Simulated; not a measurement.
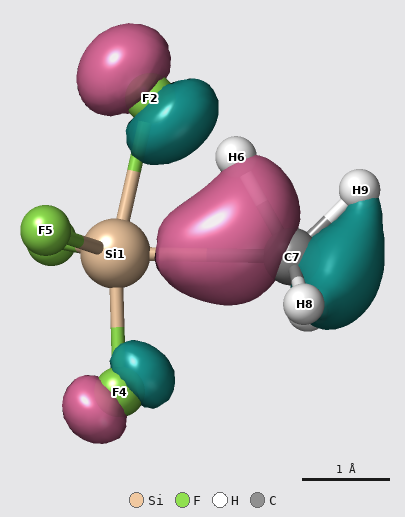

Figure. CH$_{4}$F$_{4}$Si. The HOMO at ±0.2 Å⁻³ᐟ² (teal and pink are the two phases), seen at a tilt.

A transition-state structure; geometry: PBE0-D4/def2-TZVP.

These are results of an electronic-structure code, RKS PBE0-D4/def2-TZVPP, not measurements.

```yaml
atoms:
  - { symbol: Si, position_ang: [-0.4940, 0.3700, -0.7425] }
  - { symbol: F, position_ang: [1.2775, 0.8677, -0.8662] }
  - { symbol: F, position_ang: [-0.3597, -0.3318, -2.1499] }
  - { symbol: F, position_ang: [-1.9077, -0.2498, -0.3037] }
  - { symbol: F, position_ang: [-0.8842, 1.8984, -0.6893] }
  - { symbol: H, position_ang: [1.0729, 0.1847, 0.1041] }
  - { symbol: C, position_ang: [0.3023, -0.5274, 0.9140] }
  - { symbol: H, position_ang: [-0.3341, -0.0790, 1.6749] }
  - { symbol: H, position_ang: [1.3134, -0.5765, 1.3516] }
  - { symbol: H, position_ang: [0.0134, -1.5563, 0.7069] }
```

Describe this orbital and give its energy.

By Hirshfeld shares it lies mainly on C7 (about 35 %), F2 (about 30 %), Si1 (about 10 %) and F4 (about 10 %). Its energy is −10.24 eV.

Time and hardware: the PBE0-D4/def2-TZVPP run behind this (10 atoms in its input) took 6.5 s of wall time on 8 threads of Intel Xeon at 2.5 GHz. The command was `dft run in.yaml --threads 8 --pin off --events-out ev --progress --plain --max-ram 19148MiB`. The host was shared, and the program was a development build.
